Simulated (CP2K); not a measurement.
# PM3 run of CH4FGa (SMILES [CH3][GaH][F])

What is the energy difference between two shapes of CH4FGa at PM3? 

Program for the calculation: CP2K 2026.2.

4 further runs of the same task are left out: 4 set aside as unsound or not needed.

### 1 Starting point

CH4FGa: 7 atoms, total charge 0, spin state singlet. As SMILES, `[CH3][GaH][F]`. The coordinates come from a PBE0-D4/def2-TZVP relaxation.

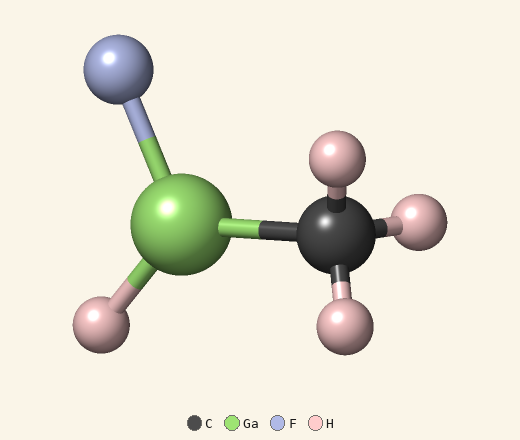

Viewed from a chosen angle; carbon dark grey, gallium green, fluorine light blue, hydrogen pink.

### 2 A single-point energy at PM3

File molecule.pdb:

```
HETATM    1 C    MOL A   1      -0.636   0.653  -0.191  1.00  0.00           C
HETATM    2 Ga   MOL A   1       0.635  -0.796   0.099  1.00  0.00          GA
HETATM    3 F    MOL A   1       1.909  -0.416   1.262  1.00  0.00           F
HETATM    4 H    MOL A   1      -1.465   0.555   0.516  1.00  0.00           H
HETATM    5 H    MOL A   1      -0.154   1.615  -0.014  1.00  0.00           H
HETATM    6 H    MOL A   1      -1.051   0.631  -1.200  1.00  0.00           H
HETATM    7 H    MOL A   1       0.762  -2.242  -0.473  1.00  0.00           H
END
```

File run.inp:

```
&GLOBAL
  PROJECT run
  RUN_TYPE ENERGY
  PRINT_LEVEL MEDIUM
&END GLOBAL

&FORCE_EVAL
  METHOD Quickstep
  &DFT
    CHARGE 0
    MULTIPLICITY 1
    &QS
      METHOD PM3
      EPS_DEFAULT 1.0E-10
      &SE
        &COULOMB
          CUTOFF [angstrom] 50
          RC_RANGE [angstrom] 0
        &END COULOMB
        &EXCHANGE
          CUTOFF [angstrom] 50
          RC_RANGE [angstrom] 0
        &END EXCHANGE
      &END SE
    &END QS
    &POISSON
      PERIODIC NONE
      POISSON_SOLVER ANALYTIC
    &END POISSON
    &SCF
      SCF_GUESS ATOMIC
      EPS_SCF 1.0E-07
      MAX_SCF 150
      ADDED_MOS 4
      &DIAGONALIZATION
        ALGORITHM STANDARD
      &END DIAGONALIZATION
      &MIXING
        METHOD DIRECT_P_MIXING
        ALPHA 0.4
      &END MIXING
    &END SCF
    &PRINT
      &MOMENTS
        PERIODIC F
        REFERENCE COM
        MAX_MOMENT 1
      &END MOMENTS
      &MO ON
        ENERGIES T
        OCCUPATION_NUMBERS T
        NDIGITS 6
        &EACH
          QS_SCF 0
        &END EACH
        ADD_LAST NUMERIC
      &END MO
      &HIRSHFELD OFF
      &END HIRSHFELD
    &END PRINT
  &END DFT
  &SUBSYS
    &CELL
      ABC [angstrom] 13.4 13.9 12.5
      PERIODIC NONE
    &END CELL
    &TOPOLOGY
      COORD_FILE_NAME molecule.pdb
      COORD_FILE_FORMAT PDB
      CONN_FILE_FORMAT OFF
      &CENTER_COORDINATES
      &END CENTER_COORDINATES
    &END TOPOLOGY
  &END SUBSYS
&END FORCE_EVAL
```

Launch:

```
$ OMP_NUM_THREADS=1 cp2k.psmp run.inp > run.out
```

The log of the run:

```text
CP2K| version string:                                       CP2K version 2026.2
[...]
 GLOBAL| Method name                                                        CP2K
[...]
 GLOBAL| Run type                                                         ENERGY
[...]
                             - Atoms:                                          7
[...]
                             - Spherical basis functions:                     16
[...]
 Number of electrons:                                                         18
[...]
     1 P_Mix/Diag. 0.40E+00    0.0     0.77483199       -21.7995855970 -2.18E+01
[...]
    23 DIIS/Diag.  0.53E-07    0.0     0.00000006       -24.9804917617 -4.62E-14
  *** SCF run converged in    23 steps ***
  Core-core repulsion energy [eV]:                            671.24505050420657
  Core Hamiltonian energy [eV]:                             -1126.03503805362425
  Two-electron integral energy [eV]:                         -449.92752540492484
  Electronic energy [eV]:                                   -1350.99880075608689
  Total energy [eV]:                                         -679.75375025188009
  Atomic reference energy [eV]:                               678.47147176336887
  Heat of formation [kcal/mol]:                               -29.57004676095827
[...]
 SE_DIPOLE| Moment [Debye]          2.46727184       0.20058846       1.94420021
 SE_DIPOLE| Derivative [a.u.]       0.00000000       0.00000000       0.00000000
 ENERGY| Total FORCE_EVAL ( QS ) energy [hartree]            -24.980491761652932
[...]
```

Run time: 0.22 s. Hardware: 1 thread of Arm Neoverse V2, shared host.

### 3 The distorted shape at the same level

File molecule.pdb:

```
HETATM    1 C    MOL A   1      -0.624   0.653  -0.158  1.00  0.00           C
HETATM    2 Ga   MOL A   1       0.651  -0.787   0.087  1.00  0.00          GA
HETATM    3 F    MOL A   1       1.894  -0.440   1.253  1.00  0.00           F
HETATM    4 H    MOL A   1      -1.465   0.550   0.504  1.00  0.00           H
HETATM    5 H    MOL A   1      -0.177   1.630  -0.033  1.00  0.00           H
HETATM    6 H    MOL A   1      -1.029   0.669  -1.178  1.00  0.00           H
HETATM    7 H    MOL A   1       0.758  -2.251  -0.467  1.00  0.00           H
END
```

File job.inp:

```
&GLOBAL
  PROJECT job
  RUN_TYPE ENERGY
  PRINT_LEVEL MEDIUM
&END GLOBAL
&FORCE_EVAL
  METHOD QS
  &DFT
    ! Quickstep
    &QS
      METHOD PM3
      EPS_DEFAULT 1.0E-10
      &SE
        &COULOMB
          CUTOFF [angstrom] 50
          RC_RANGE [angstrom] 0
        &END COULOMB
        &EXCHANGE
          CUTOFF [angstrom] 50
          RC_RANGE [angstrom] 0
        &END EXCHANGE
      &END SE
    &END QS
    ! no periodic images
    &POISSON
      PERIODIC NONE
      POISSON_SOLVER ANALYTIC
    &END POISSON
    &SCF
      SCF_GUESS ATOMIC
      EPS_SCF 1.0E-07
      MAX_SCF 150
      ADDED_MOS 4
      &DIAGONALIZATION
        ALGORITHM STANDARD
      &END DIAGONALIZATION
      &MIXING
        METHOD DIRECT_P_MIXING
        ALPHA 0.4
      &END MIXING
    &END SCF
    &PRINT
      &MOMENTS
        PERIODIC F
        REFERENCE COM
        MAX_MOMENT 1
      &END MOMENTS
      &MO ON
        ENERGIES T
        OCCUPATION_NUMBERS T
        NDIGITS 6
        &EACH
          QS_SCF 0
        &END EACH
        ADD_LAST NUMERIC
      &END MO
      &HIRSHFELD OFF
      &END HIRSHFELD
    &END PRINT
  &END DFT
  ! atoms, cell and kinds
  &SUBSYS
    ! box in angstrom
    &CELL
      ABC 13.4 13.9 12.4
      PERIODIC NONE
    &END CELL
    &TOPOLOGY
      COORD_FILE_NAME molecule.pdb
      COORD_FILE_FORMAT PDB
      CONN_FILE_FORMAT OFF
      &CENTER_COORDINATES
      &END CENTER_COORDINATES
    &END TOPOLOGY
  &END SUBSYS
&END FORCE_EVAL
```

Launch:

```
$ OMP_NUM_THREADS=1 cp2k.psmp -i job.inp -o job.out
```

The log of the run:

```text
CP2K| version string:                                       CP2K version 2026.2
[...]
 GLOBAL| Method name                                                        CP2K
[...]
 GLOBAL| Run type                                                         ENERGY
[...]
                             - Atoms:                                          7
[...]
                             - Spherical basis functions:                     16
[...]
 Number of electrons:                                                         18
[...]
     1 P_Mix/Diag. 0.40E+00    0.0     0.78976638       -21.7883618321 -2.18E+01
[...]
    23 DIIS/Diag.  0.74E-07    0.0     0.00000009       -24.9803863437 -9.95E-14
  *** SCF run converged in    23 steps ***
  Core-core repulsion energy [eV]:                            674.58362865348613
  Core Hamiltonian energy [eV]:                             -1125.99232078088517
  Two-electron integral energy [eV]:                         -456.68437911177023
  Electronic energy [eV]:                                   -1354.33451033677034
  Total energy [eV]:                                         -679.75088168328432
  Atomic reference energy [eV]:                               678.47147176336887
  Heat of formation [kcal/mol]:                               -29.50389599240399
[...]
 SE_DIPOLE| Moment [Debye]          2.32040925       0.16277244       1.98582386
 SE_DIPOLE| Derivative [a.u.]       0.00000000       0.00000000       0.00000000
 ENERGY| Total FORCE_EVAL ( QS ) energy [hartree]            -24.980386343692164
[...]
```

It took 0.22 s on 1 thread of Arm Neoverse V2, shared host.

### 4 Summary of results

Level: PM3.

| quantity | value |
| --- | --- |
| first shape: total energy | -24.98049 Eh |
| first shape: dipole moment | 3.15 D |
| first shape: HOMO energy | -10.52 eV |
| first shape: LUMO energy | -2.64 eV |
| first shape: HOMO–LUMO gap | 7.88 eV |
| first shape: heat of formation | -29.6 kcal/mol |
| distorted shape: total energy | -24.98039 Eh |
| distorted shape: dipole moment | 3.06 D |
| distorted shape: HOMO energy | -10.58 eV |
| distorted shape: LUMO energy | -2.63 eV |
| distorted shape: HOMO–LUMO gap | 7.96 eV |
| distorted shape: heat of formation | -29.5 kcal/mol |
| energy change with the atoms displaced | 0.003 eV |

**Reading.** With the atoms displaced the energy rises by 0.00 eV (0.3 kJ/mol). The first shape isn't relaxed at this level, so the change isn't measured from a minimum.
